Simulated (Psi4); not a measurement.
# CH2O− (SMILES [CH2][O-]) at UBCCD(T)/6-31+G(d) (Cartesian functions)

Aim: the vertical doublet–quartet gap of CH2O− at UBCCD(T)/6-31+G* (Cartesian functions), from 2 runs. 

The calculation is run with Psi4 1.11.

1 further run of the same task is left out (set aside as unsound or not needed).

## 1. The molecule

The species is CH2O− (4 atoms), meant as a doublet with charge -1. As SMILES, `[CH2][O-]`. The shape is that of a GFN2-xTB optimisation.

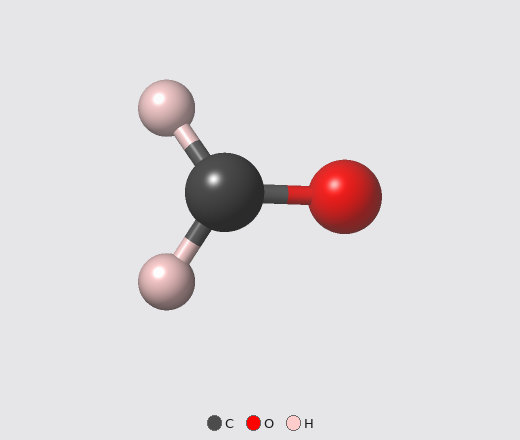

Viewed from a chosen angle; carbon dark grey, oxygen red, hydrogen pink.

## 2. A single-point energy at UBCCD(T)/6-31+G(d) (Cartesian functions)

Input file calc.py:

```python
import psi4

psi4.set_memory('1600 MB')
psi4.set_num_threads(1)
psi4.set_output_file('ch2o.out', False)

geom = psi4.geometry("""
-1 2
C      0.036110    -0.032540    -0.180550
O      1.007360     0.694860     0.314680
H     -0.979250     0.436130    -0.296840
H     -0.064230    -1.098450     0.162710
symmetry c1
""")

options = {'basis': '6-31+G*', 'reference': 'uhf', 'scf_type': 'pk'}
psi4.set_options(options)

e, wfn = psi4.energy("bccd(t)", molecule=geom, return_wfn=True)
print(f'bccd(t) energy: {e:.10f} Eh')
```

The run is started by

```sh
python calc.py
```

ch2o.out:

```text
[...]
  Running in c1 symmetry.
[...]
  Nuclear repulsion =   29.357717114512404
[...]
  Multiplicity = 2
[...]
  Nalpha       = 9
  Nbeta        = 8
[...]
    Number of basis functions: 42
[...]
   @UHF iter   1:  -113.67154443176071   -7.93681e-01   1.25969e-02 ADIIS/DIIS
[...]
   @UHF iter  17:  -113.81201927010015   -1.71951e-12   7.12927e-09 DIIS
[...]
   @S^2 Observed:                7.700365085E-01
[...]
    Orbital Energies [Eh]
    ---------------------
    Alpha Occupied:
       1A    -20.273194     2A    -11.030572     3A     -1.059008
       4A     -0.605941     5A     -0.362984     6A     -0.329421
       7A     -0.296516     8A     -0.149780     9A     -0.032358
    Alpha Virtual:
      10A      0.254224    11A      0.265285    12A      0.274503
      13A      0.296798    14A      0.477652    15A      0.520708
      16A      0.522731    17A      0.561217    18A      0.597032
      19A      0.605774    20A      0.753666    21A      1.110692
      22A      1.165727    23A      1.169265    24A      1.392037
      25A      1.448386    26A      1.498993    27A      1.735655
[...]
  @UHF Final Energy:  -113.81201927010015
   => Energetics <=
    Nuclear Repulsion Energy =             29.3577171145124041
    One-Electron Energy =                -218.4457868091130877
    Two-Electron Energy =                  75.2760504245005251
    Total Energy =                       -113.8120192701001514
  UHF NO Occupations:
  HONO-2 :    7  A 1.9991638
  HONO-1 :    8  A 1.9917685
[...]
 Multipole Moments:
 ------------------------------------------------------------------------------------
     Multipole            Electronic (a.u.)      Nuclear  (a.u.)        Total (a.u.)
 ------------------------------------------------------------------------------------
 L = 1.  Multiply by 2.5417464519 to convert [e a0] to [Debye]
 Dipole X            :          1.5156771           -1.9438932           -0.4282160
 Dipole Y            :          1.0278604           -1.2474496           -0.2195892
 Dipole Z            :          0.4147515           -0.2953212            0.1194304
 Magnitude           :                                                    0.4958346
[...]
      * MP2 total energy                      = -114.136506085990462
[...]
      * CCSD total energy                     = -114.149967932720813
[...]
      * CCSD total energy                     = -114.148531979815658
[...]
      * MP2 total energy                      = -114.150373912961797
[...]
      * CCSD total energy                     = -114.148526238522422
[...]
      * CCSD(T) total energy                     = -114.160456334136143
```

On the terminal:

```text
bccd(t) energy: -114.1604563341 Eh
```

Run time: 40 s. Hardware: 1 thread of Intel Xeon Platinum 8488C (Sapphire Rapids), shared host; peak memory 0.23 GiB.

## 3. The quartet, same level

Input file ch2o.xyz:

```xyz
4
CH2O
C      0.036110    -0.032540    -0.180550
O      1.007360     0.694860     0.314680
H     -0.979250     0.436130    -0.296840
H     -0.064230    -1.098450     0.162710
```

Input file job.py:

```python
import psi4

psi4.set_memory(1600000000)
psi4.set_num_threads(1)
psi4.core.set_output_file('ch2o.out', False)

with open('ch2o.xyz') as f:
    atoms = ''.join(f.readlines()[2:])
geom = psi4.geometry('-1 4\n' + atoms + 'symmetry c1')

psi4.set_options({
    'basis': '6-31+G*',
    'reference': 'uhf',
    'scf_type': 'pk',
})

energy_value = psi4.energy("bccd(t)", molecule=geom)
print(f'total energy {energy_value:.8f} hartree = {energy_value * 27.211386:.5f} eV')
```

The run is started by

```sh
python job.py
```

ch2o.out:

```text
[...]
  Running in c1 symmetry.
[...]
  Nuclear repulsion =   29.357717114512404
[...]
  Multiplicity = 4
[...]
  Nalpha       = 10
  Nbeta        = 7
[...]
    Number of basis functions: 42
[...]
   @UHF iter   1:  -113.59741033907912   -7.19547e-01   7.39221e-03 DIIS/ADIIS
[...]
   @UHF iter  21:  -113.71200700548115   -8.24230e-13   4.33785e-09 DIIS
[...]
   @S^2 Observed:                3.765992128E+00
[...]
    Orbital Energies [Eh]
    ---------------------
    Alpha Occupied:
       1A    -20.500540     2A    -11.107434     3A     -1.287714
       4A     -0.732180     5A     -0.559951     6A     -0.505615
       7A     -0.475623     8A     -0.344351     9A     -0.166761
      10A      0.078575
    Alpha Virtual:
      11A      0.221850    12A      0.231171    13A      0.246305
      14A      0.406164    15A      0.433715    16A      0.449054
      17A      0.504777    18A      0.517882    19A      0.531763
      20A      0.656953    21A      1.024806    22A      1.072585
      23A      1.077458    24A      1.297616    25A      1.371554
[...]
  @UHF Final Energy:  -113.71200700548115
   => Energetics <=
    Nuclear Repulsion Energy =             29.3577171145124041
    One-Electron Energy =                -216.0730462469103372
    Two-Electron Energy =                  73.0033221269167711
    Total Energy =                       -113.7120070054811549
  UHF NO Occupations:
  HONO-2 :    8  A 1.0000000
  HONO-1 :    9  A 1.0000000
[...]
 Multipole Moments:
 ------------------------------------------------------------------------------------
     Multipole            Electronic (a.u.)      Nuclear  (a.u.)        Total (a.u.)
 ------------------------------------------------------------------------------------
 L = 1.  Multiply by 2.5417464519 to convert [e a0] to [Debye]
 Dipole X            :          3.6062677           -1.9438932            1.6623746
 Dipole Y            :          2.1119652           -1.2474496            0.8645156
 Dipole Z            :         -0.1280357           -0.2953212           -0.4233569
 Magnitude           :                                                    1.9209653
[...]
      * MP2 total energy                      = -113.979213838102552
[...]
      * CCSD total energy                     = -114.010748620254802
[...]
      * CCSD total energy                     = -114.009271634534770
[...]
      * MP2 total energy                      = -113.999577539062258
[...]
      * CCSD total energy                     = -114.009271457085418
[...]
      * CCSD(T) total energy                     = -114.019605501892727
```

The script printed:

```text
total energy -114.01960550 hartree = -3102.63150 eV
```

Run time: 38 s. Hardware: 1 thread of Intel Xeon Platinum 8488C (Sapphire Rapids), shared host; peak memory 0.23 GiB.

## 4. Outcome

Level: UBCCD(T)/6-31+G* (Cartesian functions).

| quantity | value |
| --- | --- |
| doublet: total energy | -114.16046 Eh |
| doublet: HOMO energy (Hartree–Fock orbitals) (highest over α and β) | -0.88 eV |
| doublet: LUMO energy (Hartree–Fock orbitals) (lowest over α and β) | 6.92 eV |
| doublet: correlation energy | -348.4 mEh |
| doublet: ⟨S²⟩ of the reference determinant | 0.770 |
| quartet: total energy | -114.01961 Eh |
| quartet: HOMO energy (Hartree–Fock orbitals) (highest over α and β) | 2.14 eV |
| quartet: LUMO energy (Hartree–Fock orbitals) (lowest over α and β) | 6.04 eV |
| quartet: correlation energy | -307.6 mEh |
| quartet: ⟨S²⟩ of the reference determinant | 3.766 |
| vertical energy of the quartet above the doublet | 3.833 eV |

In words: At this shape the quartet lies 3.83 eV (88 kcal/mol) above the doublet. For an anion a state so high probably lies above electron detachment. The HOMO (quartet) lies at positive energy, 2.14 eV: the electron is unbound at this level or held by a compact basis; values depend on the basis.
